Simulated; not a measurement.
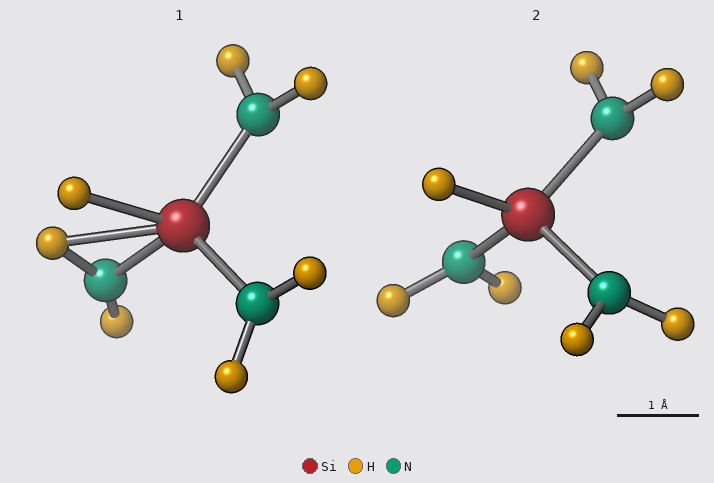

Two geometries of SiN3H7 (started from a transition state, displaced along its imaginary mode), drawn at one scale. One is the start of a relaxation, the other its converged end. Style: ball-and-stick. Shown from a free direction.

Computed with RKS PBE0-D4/def2-TZVP. Set-up: force threshold 0.005 eV/Å; at most 200 steps.

### Which one is relaxed?

Structure 2 is the relaxed one. An H atom moves most after the best rigid fit: 1.06 Å. By element the largest moves are H 1.06 Å, Si 0.32 Å, N 0.24 Å. Some distances before and after: H–Si 1.688 → 2.386 Å, H–N 1.132 → 1.006 Å, H–Si 1.576 → 1.491 Å, N–Si 1.667 → 1.716 Å. Among the angles between lasting bonds that change: Si–N–H 71.3° → 120.2°, H–N–H 151.9° → 111.5°, H–Si–N 84.7° → 103.6°. Over 26 accepted moves (31 points after the start) the energy falls by 49.7 kcal/mol. The largest force component goes from 2.7 to 0.00088 eV/Å. The line search rejected the trial steps at points 13, 19, 25, 27, 30 of the run, counted from 0. The run took 55 s on 4 threads of Arm Neoverse V2 (shared host).
